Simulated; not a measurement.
Run report: Nb₂HN, geometry relaxation (part 1 of 4)

System: Nb₂HN (slab, 4 atoms in the cell).
Method: DFT PBE+D3(BJ), scalar-relativistic, plane waves, PAW, PAW set soft_1, spin-polarised.

The input holds or restrains some coordinates. Forces given for the steps count only the free coordinates. Figures and captions count atoms from 1; the log counts them from 0 in places.

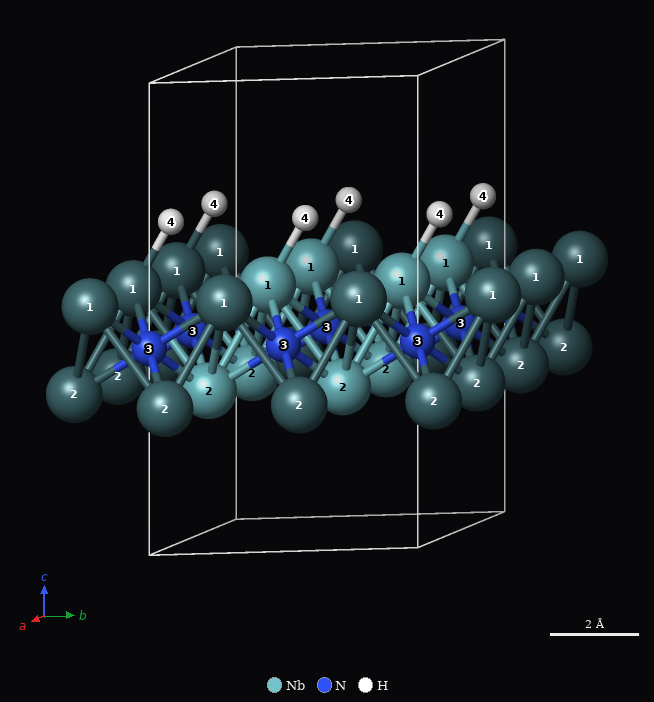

Fig. 1: The input geometry (ball-and-stick view of the 2 × 2 repeat of the cell, with the vacuum cut short, seen slightly off an axis; neighbours outside the cell are drawn fainter; atoms are numbered from 1 in the order of the input). An atom can appear more than once, as a periodic image.

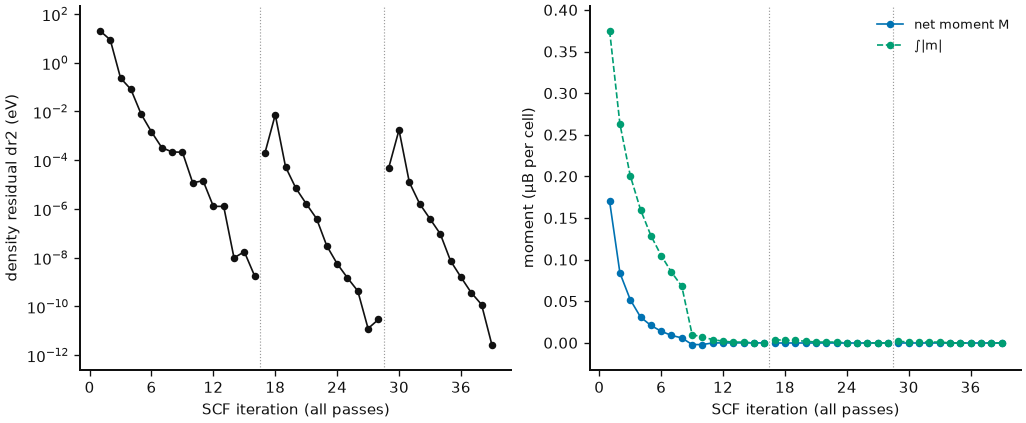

Fig. 2: Convergence of the self-consistent field: density residual dr2 and magnetic moment against the SCF iteration. The dotted lines part the SCF passes of the relaxation: geometry steps, rejected trials and re-solves on a re-selected basis. The passes take 16, 12 and 11 iterations. The net moment goes from 0.2 to 0.0 μB per cell, and ∫|m| falls to zero.

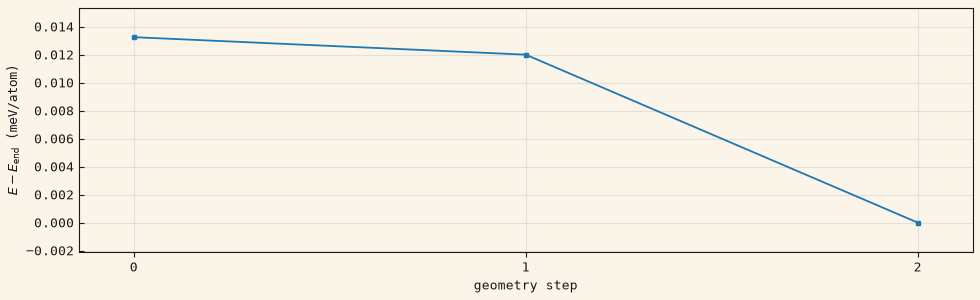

Fig. 3: Progress of the restrained relaxation, step by step (the first geometry is step 0 here and step 1 in the log). No atom moves by more than 0.005 Å. The cell doesn't change. Over 2 geometry steps the energy falls by next to nothing (0.0 meV per atom). The largest force component goes from 0.03 to 0.00026 eV/Å.

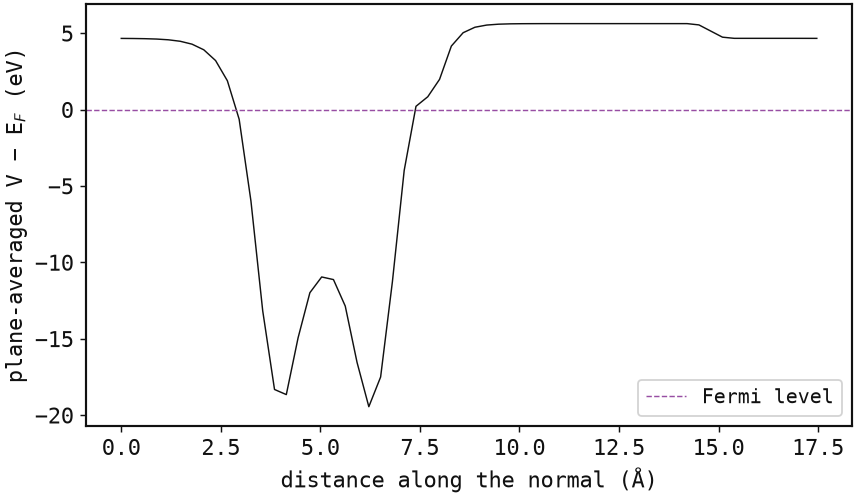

Fig. 4: Plane average of the electrostatic potential energy of an electron across the cell, from the Fermi level. The vacuum level lies 5.64 eV above the Fermi level on the upper side and 4.67 eV on the lower.

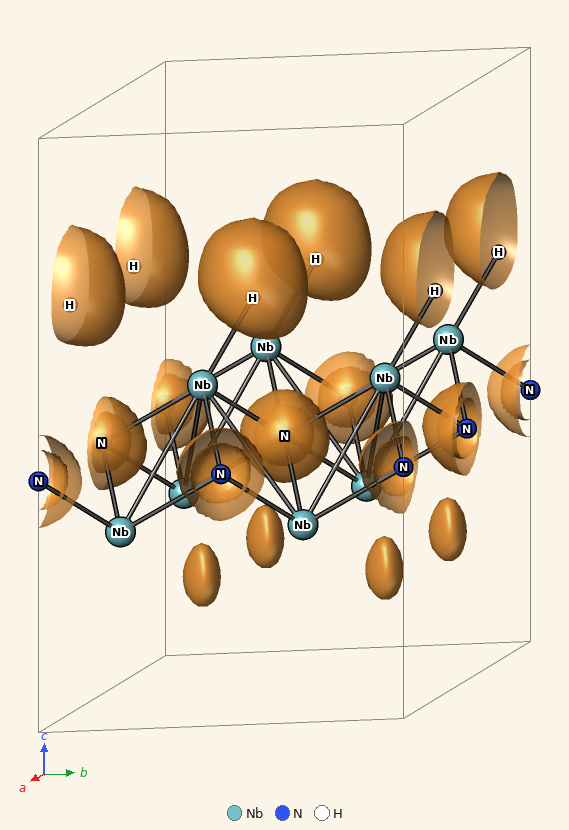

Fig. 5: Isosurface of the electron localisation function at 0.75 (orange), seen slightly off an axis. Core shells and regions of very low density are left out. Sticks mark near contacts. Values along the shortest contacts: Nb–H (1.81 Å): the ELF climbs to about 1 towards the hydrogen, as it does in any bond to H. Nb–N (2.13 Å): the ELF peaks at about 0.80 in the valence shell of N, 0.6 Å from its nucleus, and drops to about 0.20 between the two atoms; no shared pair; the contact is polar. The fields are those of the smooth PAW valence density.

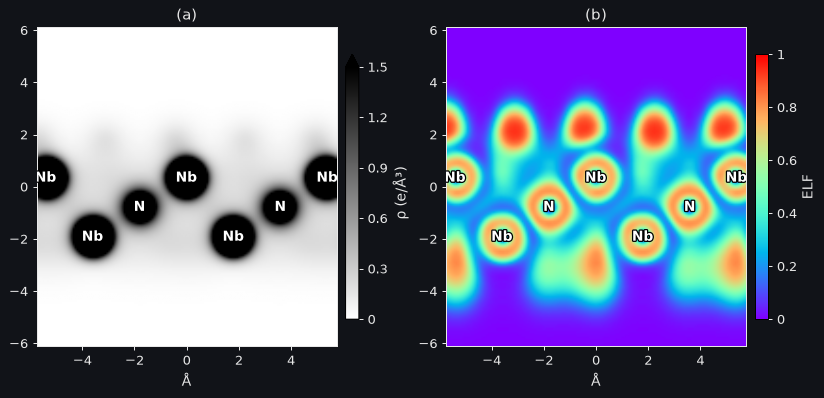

Fig. 6: (a) valence electron density; (b) electron localisation function on the (110) plane of the calculation cell, a cut from vacuum to vacuum. Nb–N (2.13 Å): ρ at the midpoint is about 0.66 e/Å³; the ELF peaks at about 0.80 in the valence shell of N, 0.6 Å from its nucleus, and drops to about 0.20 between the two atoms (no shared pair; the contact is polar). Nb–Nb (2.89 Å): ρ is about 0.29 e/Å³ halfway; the ELF is about 0.20 at the midpoint; no localised pair between them. The density dies away to nearly zero in the vacuum. The strong features right at Nb lie inside the PAW spheres (semicore, d or f shells) and say nothing about bonding.

The input that produced these results follows, with the program's output.

Input file
```yaml
crystal:
  lattice:
    - [3.1149508251, 0.0, 0.0]
    - [-1.5574754126, 2.6976265461, 0.0]
    - [0.0, 0.0, 17.7644701607]
  atoms:
    - { symbol: Nb, position: [0.3333333333, 0.6666666667, 0.3526404167] }
    - { symbol: Nb, position: [0.6666666667, 0.3333333333, 0.2251685507] }
    - { symbol: "N", position: [0.0, 0.0, 0.2889044837] }
    - { symbol: H, position: [0.5, 1.0, 0.4411380967], spin: 1.0 }
basis:
  ecutwfc: 420
kpoints:
  mp_grid: { grid: [9, 9, 1] }
hamiltonian:
  xc: pbe
  pseudopotentials: { kind: paw, paw: { folder: soft_1 } }
  dispersion: d3bj
scf:
  occupations: { method: gaussian, width: 0.1 }
output:
  forces: true
  eigenvalues: true
  populations: true
  write_density: true
  write_potential: true
  elf: true
  volumetric_format: npy
magnetization:
  spin_polarized: true
relax:
  adjacent_minimum: "off"
  f_tol: 0.025
  max_steps: 16
  constraints: [{ sites: [0, 1, 2] }, { sites: [3], fix: xy }]
efield:
  axis: 3
  dipole_correction: true
  ramp_width: 0.04
```

Command:
```bash
dft run input.yaml --threads 1 --pin off --max-ram 3072MiB --backend cpu --events-out ev --progress --plain --runs-dir out
```

Log
```
Engine: dft, x86_64-unknown-linux-gnu
Pseudopotentials: kind: paw
Pseudopotential: Nb, paw, valence charge 13, recommended cutoff 420 eV (normal), [file]
Pseudopotential: N, paw, valence charge 5, recommended cutoff 420 eV (normal), [file]
Pseudopotential: H, paw, valence charge 1, recommended cutoff 420 eV (normal), [file]
Functional definition: PBE
  parameter kappa = 0.804
  parameter beta = 0.06672455060314922
  exchange = pbe_x(kappa = kappa, mu = beta*pi^2/3)
  correlation = pbe_c(beta = beta)
Crystal: 4 atoms, lattice volume = 149.274 Å³
Basis set: ecut = 420 eV, 2891 PW (Γ), exchange–correlation on 48×48×240 points (8 copies of the dense FFT grid, shifted against one another)
Bands: 21, of which v1, the nominal top of the filled ones, is band 16 counted from 1 (15 counted from 0)
Symmetry: 2 space group operations
k-points: 25 of 81 (time reversal used)
Non-local potential: Nb, projectors of the file, l = 0: 3, l = 1: 2, l = 2: 2, l = 3: 1
Non-local potential: N, projectors of the file, l = 0: 2, l = 1: 2, l = 2: 1
Non-local potential: H, projectors of the file, l = 0: 2, l = 1: 1
PAW form: soft (Blöchl's): semilocal exchange-correlation on the pseudo side does not see the compensation charge
PAW one-centre angular grid: Nb, 590 points (default); XC on 64 Gauss nodes
PAW one-centre angular grid: N, 110 points (default); XC on 64 Gauss nodes
PAW one-centre angular grid: H, 110 points (default); XC on 64 Gauss nodes
Initial density: superposition of atomic densities (neutral atoms: chi_scale 0, normalization atom)
Starting moments: Σ|m| = 1 μB on 1 of 4 sites
Initial wavefunctions: pseudopotential atomic-orbital guess
Functional: x = pbe(κ = 0.804, μ = 0.2195149727645171), c = pbe(β = 0.06672455060314922)
```

Cost: the PBE+D3(BJ) relaxation behind this (4 atoms in its input) took 49 s on one thread of Intel Xeon 6975P-C (Granite Rapids), with a peak memory of 0.51 GiB. The host was shared, and the program was a development build.
